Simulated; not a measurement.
**How fast states decay through CaIn2PbI6**

Wanted: the relaxed cell of CaIn2PbI6, its band edges and its decay constants. It is built by putting Pb for part of the Ca in the CaInI3 structure of space group Cmcm, with the volume rescaled by atomic radii. The parent structure comes from the Materials Project.

Main program and level: unnamed code; r2SCAN DFT, plane waves, PAW files, in the first sound run; inputs show where later runs differ.

The structure was built from a prototype and need not be the compound's stable phase.

## 1. Set-up

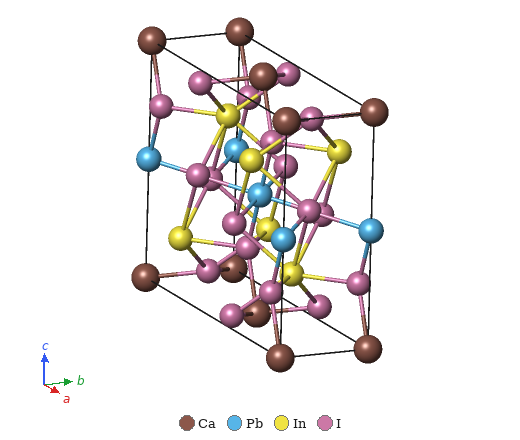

Start, viewed slightly off an axis; calcium brown, lead blue, indium yellow, iodine pink. This picture shows the conventional cell, with its axes. Some periodic images of atoms are drawn too.

As a file:

```cif
data_structure
_symmetry_space_group_name_H-M 'P 1'
_symmetry_Int_Tables_number 1
_cell_length_a 7.8095
_cell_length_b 7.8095
_cell_length_c 11.5744
_cell_angle_alpha 90.000
_cell_angle_beta 90.000
_cell_angle_gamma 146.058
_cell_volume 394.15
loop_
_atom_site_label
_atom_site_type_symbol
_atom_site_fract_x
_atom_site_fract_y
_atom_site_fract_z
_atom_site_occupancy
Ca1 Ca 0.00000 0.00000 0.00000 1
Pb2 Pb 0.00000 0.00000 0.50000 1
In3 In 0.24832 0.75168 0.25000 1
In4 In 0.75168 0.24832 0.75000 1
I5 I 0.63722 0.36278 0.05536 1
I6 I 0.36278 0.63722 0.94464 1
I7 I 0.36278 0.63722 0.55536 1
I8 I 0.63722 0.36278 0.44464 1
I9 I 0.92000 0.08000 0.25000 1
I10 I 0.08000 0.92000 0.75000 1
```

## 2. Relaxing the new crystal

The substituted atoms don't fit the parent's cell, so cell and atoms relax together. A small smearing keeps the run stable in case the gap closes on the way.

input.yaml

```yaml
crystal:
  lattice:
    - [2.2795344009, -7.4694256321, 0.0]
    - [2.2795344009, 7.4694256321, 0.0]
    - [0.0, 0.0, 11.574351127]
  atoms:
    - { symbol: Ca, position: [0.0, 0.0, 0.0] }
    - { symbol: Pb, position: [0.0, 0.0, 0.5] }
    - { symbol: In, position: [0.248316, 0.751684, 0.25] }
    - { symbol: In, position: [0.751684, 0.248316, 0.75] }
    - { symbol: I, position: [0.637222, 0.362778, 0.055355] }
    - { symbol: I, position: [0.362778, 0.637222, 0.944645] }
    - { symbol: I, position: [0.362778, 0.637222, 0.555355] }
    - { symbol: I, position: [0.637222, 0.362778, 0.444645] }
    - { symbol: I, position: [0.919997, 0.080003, 0.25] }
    - { symbol: I, position: [0.080003, 0.919997, 0.75] }
kpoints:
  mp_grid: { grid: [6, 6, 2] }
scf:
  occupations: { method: gaussian, width: 0.03 }
hamiltonian:
  xc: r2scan
output:
  forces: true
  stress: true
relax:
  f_tol: 0.02
  max_steps: 60
  cell: {}
```

Started as:

```console
$ dft run input.yaml --threads 2 --pin off --max-ram 4096MiB --backend cpu --events-out ev --progress --plain --runs-dir out
```

Numbers of over 12 decimals in the logs are rounded to 6 here.

The program printed:

```text
Engine: dft, aarch64-unknown-linux-gnu
Pseudopotentials: kind: paw
Pseudopotential: Ca, paw, valence charge 10, recommended cutoff 500 eV (meta_gga), Ca.paw
Pseudopotential: Pb, paw, valence charge 14, recommended cutoff 500 eV (meta_gga), Pb.paw
Pseudopotential: In, paw, valence charge 13, recommended cutoff 500 eV (meta_gga), In.paw
Pseudopotential: I, paw, valence charge 17, recommended cutoff 500 eV (meta_gga), I.paw
Functional definition: r2SCAN
  parameter k0 = 0.174
  parameter k1 = 0.065
  parameter a1 = 4.9479
  exchange = r2scan_x(k0 = k0, k1 = k1, a1 = a1)
  correlation = r2scan_c
Crystal: 10 atoms, lattice volume = 394.149 Å³
Basis set: ecut = 500 eV, 10017 PW (Γ), exchange–correlation on 240×240×360 points (64 copies of the dense FFT grid, shifted against one another)
Bands: 92, of which v1, the nominal top of the filled ones, is band 76 counted from 1 (75 counted from 0)
Symmetry: 4 space group operations
Space group: C2/m (ITA 12), of the structure as read, at distance tolerance 7.3e-5 Å
k-points: 26 of 72
Non-local potential: Ca, projectors of the file, l = 0: 3, l = 1: 2, l = 2: 2
Non-local potential: Pb, projectors of the file, l = 0: 2, l = 1: 2, l = 2: 2, l = 3: 2
Non-local potential: In, projectors of the file, l = 0: 2, l = 1: 2, l = 2: 2, l = 3: 2
Non-local potential: I, projectors of the file, l = 0: 2, l = 1: 2, l = 2: 2, l = 3: 2
PAW form: soft (Blöchl's): semilocal exchange-correlation on the pseudo side does not see the compensation charge
PAW frozen core: Ca, regenerated for the run's functional (the file was generated under x = pbe(κ = 0.804, μ = 0.219515), c = pbe(β = 0.066725))
PAW frozen core: Pb, regenerated for the run's functional (the file was generated under x = pbe(κ = 0.804, μ = 0.219515), c = pbe(β = 0.066725))
PAW frozen core: In, regenerated for the run's functional (the file was generated under x = pbe(κ = 0.804, μ = 0.219515), c = pbe(β = 0.066725))
PAW frozen core: I, regenerated for the run's functional (the file was generated under x = pbe(κ = 0.804, μ = 0.219515), c = pbe(β = 0.066725))
PAW one-centre angular grid: Ca, 302 points (default); XC on 160 Gauss nodes
PAW one-centre angular grid: Pb, 590 points (default); XC on 160 Gauss nodes
PAW one-centre angular grid: In, 590 points (default); XC on 289 of its mesh's 2783 points in the sphere
PAW one-centre angular grid: I, 590 points (default); XC on 160 Gauss nodes
Initial density: superposition of atomic densities (neutral atoms: chi_scale 0, normalization atom), corrected by the library's trained network
Initial wavefunctions: pseudopotential atomic-orbital guess
Functional: x = r2scan, c = r2scan; τ floored in thin density (d = 2e-4 eV/Å³)
SCF iter   1: F=—  HF=-70144.055257 eV  |F-HF|=—  |Δ(HF+E_count)|=         —  Δρ=3.81e-3  dr2=6.40e-2  dr2_τ=6.04e-3  ethr=1.77e-3  ⟨swp⟩=10.7  Hψ=12440  notcnv=0  defer=21
preconditioner: auto → Resta (q_TF=auto, 2.328 Å⁻¹)  ε∞=2.8  [insulator: Δε(μ)=2.401 eV  Ē_g=12.953 eV  σ=0.030 eV  W_gap=1.00  n_scr=80 (ndim 8)  ℏωp=17.1 eV  f_vac=0.059  D(μ)=0.00/eV (n_scr^D=0)  ε∞_Penn≈2.8]
SCF iter   2: F=—  HF=-70144.095821 eV  |F-HF|=—  |Δ(HF+E_count)|=   4.06e-2  Δρ=1.66e-3  dr2=1.21e-2  dr2_τ=3.65e-4  ethr=4.21e-5  ⟨swp⟩=3.2  Hψ=4579  notcnv=0  defer=245
SCF iter   3: F=—  HF=-70144.095155 eV  |F-HF|=—  |Δ(HF+E_count)|=   6.66e-4  Δρ=4.59e-4  dr2=1.15e-3  dr2_τ=6.48e-5  ethr=7.94e-6  ⟨swp⟩=2.2  Hψ=4057  notcnv=0  defer=141
automatic band count: iteration 3 solves 88 bands in place of 92: the levels show a gap, and the empty bands left out lie too high to hold charge; the band table lists the bands solved (type scf.n_extra_bands for more)
SCF iter   4: F=—  HF=-70144.095376 eV  |F-HF|=—  |Δ(HF+E_count)|=   2.21e-4  Δρ=1.69e-4  dr2=1.07e-4  dr2_τ=5.79e-6  ethr=7.57e-7  ⟨swp⟩=2.0  Hψ=3317  notcnv=0  defer=141
SCF iter   5: F=—  HF=-70144.095427 eV  |F-HF|=—  |Δ(HF+E_count)|=   5.18e-5  Δρ=4.56e-5  dr2=9.04e-6  dr2_τ=3.79e-7  ethr=7.04e-8  ⟨swp⟩=2.4  Hψ=3796  notcnv=0  defer=141
SCF iter   6: F=—  HF=-70144.095448 eV  |F-HF|=—  |Δ(HF+E_count)|=   2.09e-5  Δρ=1.29e-5  dr2=1.55e-6  dr2_τ=7.01e-8  ethr=5.95e-9  ⟨swp⟩=2.0  Hψ=3163  notcnv=0  defer=141
SCF iter   7: F=—  HF=-70144.095448 eV  |F-HF|=—  |Δ(HF+E_count)|=   1.69e-8  Δρ=4.38e-6  dr2=1.16e-7  dr2_τ=3.43e-9  ethr=1.02e-9  ⟨swp⟩=2.3  Hψ=3125  notcnv=0  defer=141
SCF iter   8: F=-70144.095448 eV  HF=-70144.095448 eV  |F-HF|=9.90e-10  |Δ(HF+E_count)|=   8.47e-8  Δρ=1.47e-6  dr2=1.12e-8  dr2_τ=3.28e-10  ethr=6.58e-11  ⟨swp⟩=5.0  Hψ=7570  notcnv=0
SCF 1 converged in 8 iterations: F = -70144.095448 eV  dr2 = 1.12e-8
  greatest PAW one-centre occupation: 0.999 electrons in one spin orbital (limit 2), on the I atom at site 7 (counted from 0), in its partial waves of l = 2
relax step   1: F+E_penalty+E_count = -70144.09544848 eV  Δ(F+E_penalty+E_count) = +0.000e0 eV  max|allowed force component| = 5.366e-1 eV/Å  Δτ_max = 0.0000 Å  P = +1.207 GPa  Ω = 394.149 Å³  (8 SCF iters, dr2 threshold 1.00e-7 eV, accepted)
Crystal: 10 atoms, lattice volume = 408.112 Å³
Basis set: ecut = 500 eV, 10389 PW (Γ), exchange–correlation on 240×240×360 points (64 copies of the dense FFT grid, shifted against one another)
Initial density: handed on by an earlier stage of this run
Initial wavefunctions: those handed on with the density
iter 1 solved again at ethr=1.39e-4 eV; its pass at ethr=3.10e-3 eV (dr2=2.12e-1 eV) is discarded
SCF iter   1: F=—  HF=-70143.397825 eV  |F-HF|=—  |Δ(HF+E_count)|=         —  Δρ=5.45e-3  dr2=2.17e-1  dr2_τ=8.66e-1  ethr=1.39e-4  ⟨swp⟩=2.8  Hψ=12015  notcnv=0
automatic band count: iteration 1 solves 88 bands in place of 92: the levels show a gap, and the empty bands left out lie too high to hold charge; the band table lists the bands solved (type scf.n_extra_bands for more)
preconditioner: auto → Resta (q_TF=auto, 2.314 Å⁻¹)  ε∞=2.9  [insulator: Δε(μ)=2.333 eV  Ē_g=12.247 eV  σ=0.030 eV  W_gap=1.00  n_scr=86 (ndim 8)  ℏωp=16.8 eV  f_vac=0.072  D(μ)=0.00/eV (n_scr^D=0)  ε∞_Penn≈2.9]
SCF iter   2: F=—  HF=-70144.202423 eV  |F-HF|=—  |Δ(HF+E_count)|=   8.05e-1  Δρ=2.12e-3  dr2=3.43e-2  dr2_τ=1.60e-3  ethr=1.39e-4  ⟨swp⟩=4.5  Hψ=4197  notcnv=0
SCF iter   3: F=—  HF=-70144.198128 eV  |F-HF|=—  |Δ(HF+E_count)|=   4.30e-3  Δρ=1.23e-3  dr2=6.61e-3  dr2_τ=8.17e-5  ethr=2.26e-5  ⟨swp⟩=3.4  Hψ=4355  notcnv=0  defer=149
SCF iter   4: F=—  HF=-70144.197473 eV  |F-HF|=—  |Δ(HF+E_count)|=   6.55e-4  Δρ=2.60e-4  dr2=2.94e-4  dr2_τ=1.65e-5  ethr=4.35e-6  ⟨swp⟩=2.1  Hψ=3005  notcnv=0  defer=149
[...]
SCF iter   2: F=—  HF=-70144.223421 eV  |F-HF|=—  |Δ(HF+E_count)|=   3.49e-2  Δρ=6.57e-4  dr2=1.69e-3  dr2_τ=7.59e-5  ethr=8.21e-6  ⟨swp⟩=3.0  Hψ=4439  notcnv=0
SCF iter   3: F=—  HF=-70144.223334 eV  |F-HF|=—  |Δ(HF+E_count)|=   8.67e-5  Δρ=3.59e-4  dr2=3.48e-4  dr2_τ=7.13e-6  ethr=1.11e-6  ⟨swp⟩=2.0  Hψ=3226  notcnv=0
SCF iter   4: F=—  HF=-70144.223371 eV  |F-HF|=—  |Δ(HF+E_count)|=   3.73e-5  Δρ=5.63e-5  dr2=1.69e-5  dr2_τ=1.07e-6  ethr=2.29e-7  ⟨swp⟩=2.0  Hψ=2913  notcnv=0
SCF iter   5: F=—  HF=-70144.223378 eV  |F-HF|=—  |Δ(HF+E_count)|=   6.64e-6  Δρ=1.93e-5  dr2=1.85e-6  dr2_τ=6.94e-8  ethr=1.11e-8  ⟨swp⟩=2.0  Hψ=4264  notcnv=0
SCF iter   6: F=-70144.223379 eV  HF=-70144.223379 eV  |F-HF|=1.24e-9  |Δ(HF+E_count)|=   1.20e-6  Δρ=5.04e-6  dr2=1.40e-7  dr2_τ=1.08e-8  ethr=6.58e-10  ⟨swp⟩=5.0  Hψ=7570  notcnv=0
SCF 3 converged in 6 iterations: F = -70144.223379 eV  dr2 = 1.40e-7
relax step   3: F+E_penalty+E_count = -70144.22337911 eV  Δ(F+E_penalty+E_count) = -2.579e-2 eV  max|allowed force component| = 5.105e-2 eV/Å  Δτ_max = 0.0565 Å  P = +0.027 GPa  Ω = 408.216 Å³  energy of the carried Pulay correction = -1.717e-3 eV  (6 SCF iters, dr2 threshold 1.00e-6 eV, accepted)
[...]
relax step   4: F+E_penalty+E_count = -70144.23091243 eV  Δ(F+E_penalty+E_count) = -7.533e-3 eV  max|allowed force component| = 4.163e-2 eV/Å  Δτ_max = 0.0453 Å  P = +0.000 GPa  Ω = 410.339 Å³  energy of the carried Pulay correction = -1.971e-3 eV  (7 SCF iters, dr2 threshold 1.63e-7 eV, accepted)
[...]
relax step   5: F+E_penalty+E_count = -70144.23675911 eV  Δ(F+E_penalty+E_count) = -5.847e-3 eV  max|allowed force component| = 5.236e-2 eV/Å  Δτ_max = 0.1012 Å  P = +0.013 GPa  Ω = 411.814 Å³  energy of the carried Pulay correction = -2.147e-3 eV  (8 SCF iters, dr2 threshold 1.08e-7 eV, accepted)
[...]
relax step   6: F+E_penalty+E_count = -70144.23805172 eV  Δ(F+E_penalty+E_count) = -1.293e-3 eV  max|allowed force component| = 2.290e-2 eV/Å  Δτ_max = 0.0183 Å  P = -0.028 GPa  Ω = 412.509 Å³  energy of the carried Pulay correction = -2.229e-3 eV  (7 SCF iters, dr2 threshold 1.71e-7 eV, accepted)
[...]
relax step   7: F+E_penalty+E_count = -70144.23868165 eV  Δ(F+E_penalty+E_count) = -6.299e-4 eV  max|allowed force component| = 5.817e-3 eV/Å  Δτ_max = 0.0091 Å  P = -0.002 GPa  Ω = 411.518 Å³  energy of the carried Pulay correction = -2.112e-3 eV  (6 SCF iters, dr2 threshold 3.28e-8 eV, accepted)
Initial wavefunctions: pseudopotential atomic-orbital guess (no wavefunctions were taken with the density)
iter 1 solved again at ethr=1.17e-6 eV; its pass at ethr=3.10e-3 eV (dr2=1.78e-3 eV) is discarded
SCF iter   1: F=—  HF=-70144.239415 eV  |F-HF|=—  |Δ(HF+E_count)|=         —  Δρ=1.66e-4  dr2=3.44e-6  dr2_τ=7.81e-6  ethr=1.17e-6  ⟨swp⟩=3.5  Hψ=18000  notcnv=0
eigensolver tolerance schedule: the retry pair's looser diagonalisation over-reported the residual by 516.98 of it (diagonalisation noise at 0.24 of the residual, at the tolerance the schedule requests for it); recorded, not acted on — ethr = c·dr2/N_el stays at c = 1.0e-1
preconditioner: auto → Resta (q_TF=auto, 2.311 Å⁻¹)  ε∞=2.7  [insulator: Δε(μ)=2.405 eV  Ē_g=12.762 eV  σ=0.030 eV  W_gap=1.00  n_scr=84 (ndim 8)  ℏωp=16.8 eV  f_vac=0.075  D(μ)=0.00/eV (n_scr^D=0)  ε∞_Penn≈2.7]
SCF iter   2: F=—  HF=-70144.241065 eV  |F-HF|=—  |Δ(HF+E_count)|=   1.65e-3  Δρ=8.42e-5  dr2=8.75e-7  dr2_τ=9.71e-6  ethr=2.26e-9  ⟨swp⟩=3.0  Hψ=4065  notcnv=0
SCF iter   3: F=—  HF=-70144.241308 eV  |F-HF|=—  |Δ(HF+E_count)|=   2.42e-4  Δρ=4.79e-6  dr2=4.88e-8  dr2_τ=2.22e-8  ethr=5.76e-10  ⟨swp⟩=2.2  Hψ=3995  notcnv=0
SCF iter   4: F=—  HF=-70144.241308 eV  |F-HF|=—  |Δ(HF+E_count)|=   5.48e-7  Δρ=1.19e-6  dr2=4.38e-9  dr2_τ=4.65e-10  ethr=3.21e-11  ⟨swp⟩=3.0  Hψ=4989  notcnv=0
SCF iter   5: F=—  HF=-70144.241308 eV  |F-HF|=—  |Δ(HF+E_count)|=   9.55e-9  Δρ=2.71e-7  dr2=3.95e-10  dr2_τ=4.21e-11  ethr=2.88e-12  ⟨swp⟩=2.0  Hψ=3484  notcnv=0
SCF iter   6: F=-70144.241308 eV  HF=-70144.241308 eV  |F-HF|=0.00e0  |Δ(HF+E_count)|=  5.24e-10  Δρ=9.09e-8  dr2=5.17e-11  dr2_τ=3.01e-12  ethr=1.00e-12  ⟨swp⟩=5.0  Hψ=7965  notcnv=0
SCF 8 converged in 6 iterations: F = -70144.241308 eV  dr2 = 5.17e-11
relax step   8: F+E_penalty+E_count = -70144.24130814 eV  Δ(F+E_penalty+E_count) = -2.626e-3 eV  max|allowed force component| = 5.896e-3 eV/Å  Δτ_max = 0.0000 Å  P = +0.002 GPa  Ω = 411.518 Å³  stress off target by 1.47e-2 GPa  SCF on the basis re-selected at this cell (its energy is not comparable with the rows above)  (6 SCF iters)
basis re-selected at this cell: Δ(F+E_penalty+E_count) = -2.626e-3 eV, ΔP = +0.004 GPa vs the last step (what re-selecting the basis moved, of the pressure what is left beyond the Pulay correction that the steps carried, after the strain that the cell walked since its last selection, with what the two solves' SCF thresholds leave and, on support functions, any second-order correction that the steps lacked; it is no m [...]
SCF converged after 6 iterations
Free energy (F): -70144.241308 eV
Harris-Foulkes:  -70144.241308 eV  (|F-HF|=0.00e0)
Internal energy: -70144.241308 eV  (E = F + TS)
E sigma→0 (E₀):  -70144.241308 eV
Fermi energy:    5.938705 eV
--- Per-component energies (eV) ---
  E_band       = -2885.358365
  E_kinetic    = 2168.270332
  E_local      = -17125.683500  (includes V_loc(G=0)·N_el)
  E_nonlocal   = 602.831854
  E_hartree    = 8171.417623
  E_xc         = -1473.603820
  E_vxc        = -1390.758228  (∫ρ·V_xc dr)
  E_paw        = -48682.349753  (= ΣΔE_a)
  E_vpaw       = -3569.319920  (= ΣTr[D̂ρ^β])
  E_aug_tail   = -0.000142  (compensation charges beyond the density's cutoff)
  E_vtau       = 86.466250  (kinetic-family band-sum trace: ∫τ·v_τ [+ j·A + Jᵃ·Aᵃ] dr)
  E_ewald      = -13808.238148
  E_core_change = 3.114247  (= ΣΔE_core)
  E_smearing   = -0.000000  (= −TS)
  E_closure    = -0.000000  (closes the sum)
  Σ components = -70144.241308   (vs F -70144.241308, Δ=0.00e0)
--- Forces (eV/Å), atoms counted from 1 ---
  atom   1  Ca     0.00000000     0.00000000     0.00000000
  atom   2  Pb     0.00000000     0.00000000     0.00000000
  atom   3  In     0.00000000     0.00223040    -0.00099576
  atom   4  In     0.00000000    -0.00223040     0.00099576
  atom   5  I      0.00000000     0.00589612    -0.00053341
  atom   6  I      0.00000000    -0.00589612     0.00053341
  atom   7  I      0.00000000     0.00080045    -0.00225615
  atom   8  I      0.00000000    -0.00080045     0.00225615
  atom   9  I      0.00000000     0.00066487     0.00086829
  atom  10  I      0.00000000    -0.00066487    -0.00086829
  max |Σ_I F_I| component: 1.08e-19 eV/Å
--- Stress (GPa, compression-positive) ---
       -0.008956       0.000000       0.000000
        0.000000       0.002255      -0.003428
        0.000000      -0.003428       0.013800
  P = ⅓ Tr σ = 0.0024 GPa (0.024 kbar)
--- Relaxed structure (7 steps of the walk, 7 accepted, 1 SCFs on fresh bases) ---
  F+E_penalty+E_count = -70144.24130814 eV   max|allowed force component| = 5.896e-3 eV/Å   (the final SCF, on the basis selected at the relaxed cell)
  cell:  # Å, volume = 411.5180 Å³
    - [2.302173, -7.587488, 0.201456]
    - [2.302173, 7.587488, -0.201456]
    - [0.0, -0.312169, 11.787681]
  atoms:
    - { symbol: Ca, position: [0, 0, 0] }
    - { symbol: Pb, position: [0.0, 0.0, 0.5] }
    - { symbol: In, position: [0.256359, 0.743641, 0.235176] }
    - { symbol: In, position: [0.743641, 0.256359, 0.764824] }
    - { symbol: I, position: [0.635099, 0.364901, 0.047995] }
    - { symbol: I, position: [0.364901, 0.635099, 0.952005] }
    - { symbol: I, position: [0.356963, 0.643037, 0.568059] }
    - { symbol: I, position: [0.643037, 0.356963, 0.431941] }
    - { symbol: I, position: [0.920381, 0.079619, 0.249915] }
    - { symbol: I, position: [0.079619, 0.920381, 0.750085] }
```

Wall time 6 min (2 threads of Arm Neoverse V2, shared host); peak memory 2.6 GiB; 12 min of CPU time.

The steps of the relaxation:

| step | energy less that of the first step (eV) | largest force component (eV/Å) | pressure (GPa) | volume (Å³) |
| --- | --- | --- | --- | --- |
| 1 | 0.0000 | 0.5366 | 1.21 | 394.15 |
| 2 | -0.1021 | 0.2670 | -0.09 | 408.11 |
| 3 | -0.1279 | 0.0510 | 0.03 | 408.22 |
| 4 | -0.1355 | 0.0416 | 0.00 | 410.34 |
| 5 | -0.1413 | 0.0524 | 0.01 | 411.81 |
| 6 | -0.1426 | 0.0229 | -0.03 | 412.51 |
| 7 | -0.1432 | 0.0058 | 0.00 | 411.52 |
| 8* | -0.1459 | 0.0059 | 0.00 | 411.52 |

Relaxation steps marked * repeat the geometry before them on a plane-wave basis chosen anew for their cell, so energy and pressure can jump there.

The run keeps the 4 symmetry operations that it works with, so distortions that break them were not tested.

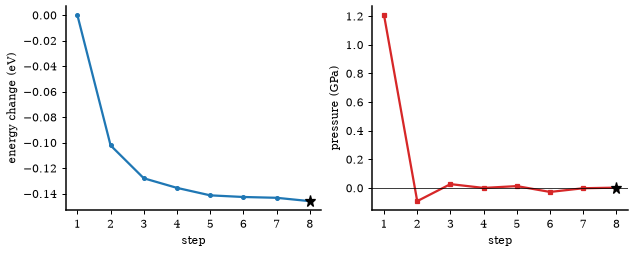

Energy and pressure along the relaxation. Stars mark steps on a basis chosen anew.

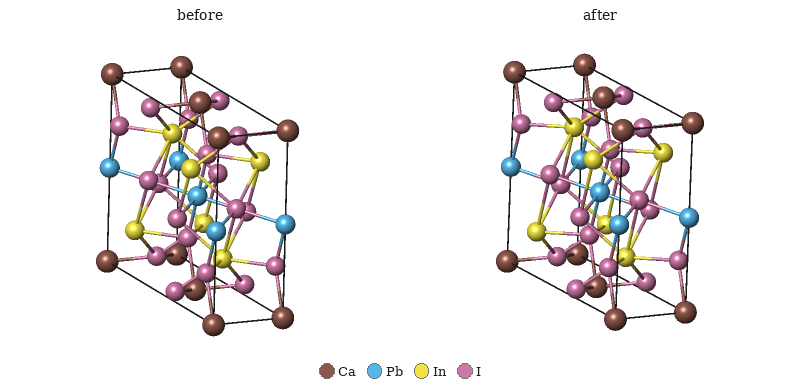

Before and after, at one scale.

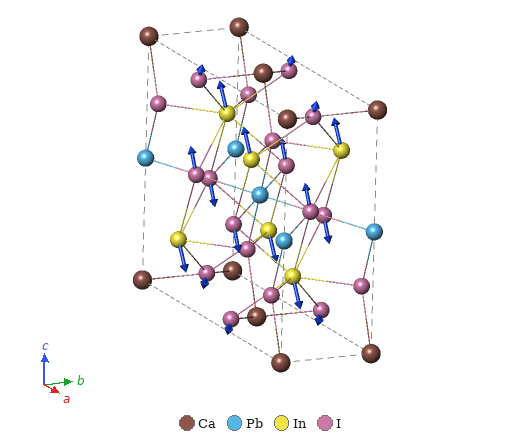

Displacements in the relaxation, exaggerated, measured against the changing cell; the longest in the cell stands for 0.21 Å. Some periodic images of atoms are drawn too.

| cell as run | before | after | change |
| --- | --- | --- | --- |
| a (Å) | 7.810 | 7.932 | +1.6 % |
| b (Å) | 7.810 | 7.932 | +1.6 % |
| c (Å) | 11.574 | 11.792 | +1.9 % |
| α (°) | 90.00 | 92.91 | +3.2 % |
| β (°) | 90.00 | 87.09 | -3.2 % |
| γ (°) | 146.06 | 146.25 | +0.1 % |
| volume (Å³/atom) | 39.41 | 41.15 | +4.4 % |

The atoms that moved most (Å, as changes of fractional coordinates times the final cell):

| atom | dx | dy | dz | length |
| --- | --- | --- | --- | --- |
| In4 | 0.000 | 0.117 | 0.171 | 0.208 |
| In3 | 0.000 | -0.117 | -0.171 | 0.208 |
| I7 | 0.000 | 0.084 | 0.147 | 0.170 |
| I8 | 0.000 | -0.084 | -0.147 | 0.170 |
| I5 | 0.000 | 0.035 | -0.088 | 0.094 |
| I6 | 0.000 | -0.035 | 0.088 | 0.094 |
| I10 | 0.000 | 0.006 | 0.001 | 0.006 |
| I9 | 0.000 | -0.006 | -0.001 | 0.006 |

This step gave:

* free energy: -70144.2413 eV
* Fermi energy: 5.939 eV
* pressure: 0.002366 GPa

The largest force component on a free atom ends at 0.0059 eV/Å.

(Part 1 of 3 ends here.)

[Logs are printed without paths, hosts, clocks, repeated set-up lines and the standing remarks that a program may print on its own settings, such as how far it seeks lower states.]

[Hosts, paths, dates, database ids (printed as entryN), source tags and the programs' standing remarks are cut or masked in the printed files.]
